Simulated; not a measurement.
FH5Si2···H2O

```tsv
atom	x (Å)	y (Å)	z (Å)
Si	0.0671	-0.6737	-1.0277
F	0.7026	0.7392	-1.6513
H	0.6804	-1.7566	-1.8408
H	-1.3932	-0.6649	-1.2774
Si	0.6792	-0.8803	1.2262
H	-0.3143	2.1649	-0.3560
O	-1.0581	1.9056	0.1980
H	0.4168	0.3582	1.9923
H	-0.0909	-2.0119	1.8104
H	2.1271	-1.2152	1.2974
H	-1.8167	2.0347	-0.3709
```

Theory: RKS BHLYP-D4/cc-pVDZ.

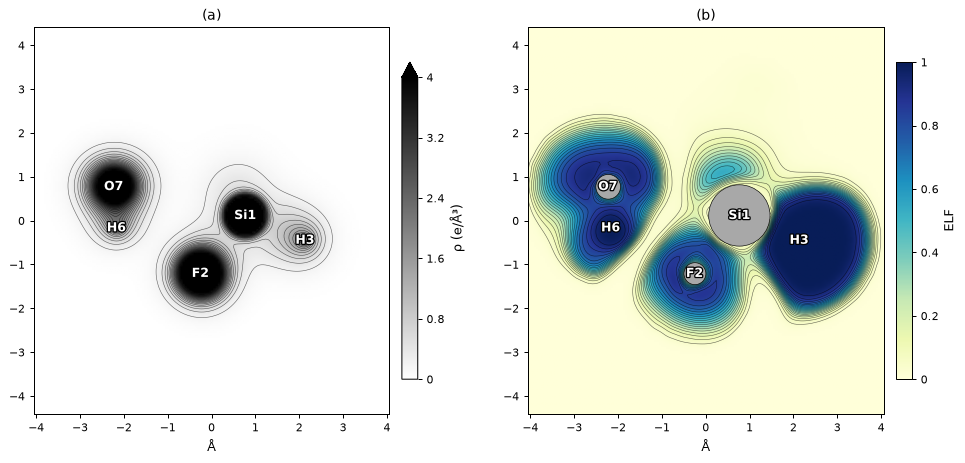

Figure 1. (a) total electron density; (b) ELF on the plane of atoms F2, Si1 and H3. Grey discs cover the atomic cores in the ELF map.

Question: Describe what can be read from this map.

Answer: Atoms in the plane: Si, F, H and O.
F2···H6 (2.18 Å): the density falls to about 0.1 e/Å³ on the way; the ELF dips to about 0.05 between them (a closed-shell contact with the geometry of a hydrogen bond).
Si–F (1.67 Å): ρ is about 0.85 e/Å³ halfway; the ELF peaks at about 0.85 in the valence shell of F, 0.6 Å from its nucleus, and is about 0.45 at the midpoint.
O–H (0.96 Å): ρ at the midpoint is about 3.8 e/Å³; the ELF climbs to about 1 towards the hydrogen, as it does in any bond to H; a covalent bond by its length.
Si–H (1.49 Å): the density is about 0.76 e/Å³ at the midpoint; the ELF climbs to about 1 towards the hydrogen.
The ELF also peaks beside F2 and O7, away from the bonds: lone-pair regions.

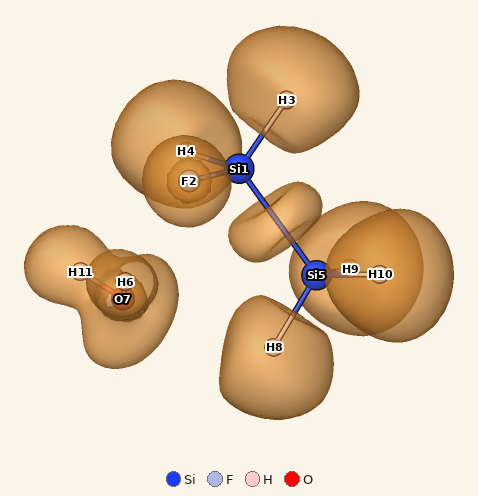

Figure 2. Isosurface of the electron localisation function at 0.75 (orange), seen across its widest extent. Only the valence region is drawn (cores and ρ < 0.01 e/Å³ removed).

Question: Identify the bonds, lone pairs and shells in this picture.

Answer: The ELF exceeds this value in one region between bonded Si–Si atoms (shared pairs), five regions around hydrogen nuclei, one region wrapped around F (its lone pairs, merged into a ring or cap) and one joined region spread over several atoms (H, O), in which their bonds and any lone pairs are merged.

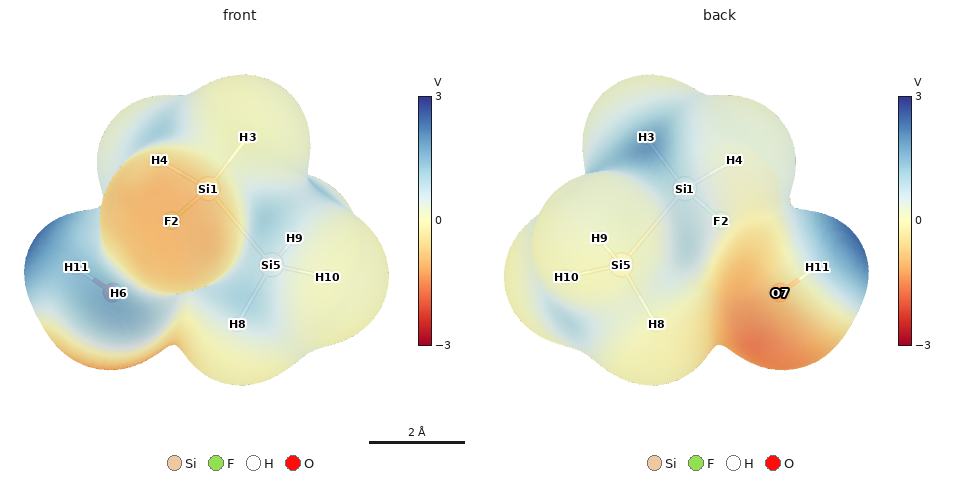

Figure 3. The molecular electrostatic potential painted on the density surface at 0.002 e/bohr³, seen from the front and from behind; the colour scale runs from red (negative) to blue (positive).

Question: Describe the electrostatic potential map.

Answer: The most negative region (about −1.6 V) lies over O7, the most positive (about +2.4 V) over H11. O7 is a likely acceptor of a hydrogen bond.

The BHLYP-D4/cc-pVDZ relaxation behind this (11 atoms in its input) took 20 s on 2 threads of AMD EPYC 9R45 (Zen 5), with a peak memory of 0.23 GiB. Command: `dft run input.yaml --threads 2 --pin off --max-ram 3072MiB --backend cpu --events-out ev --progress --plain --runs-dir out`. The host was shared, and the program was a development build.
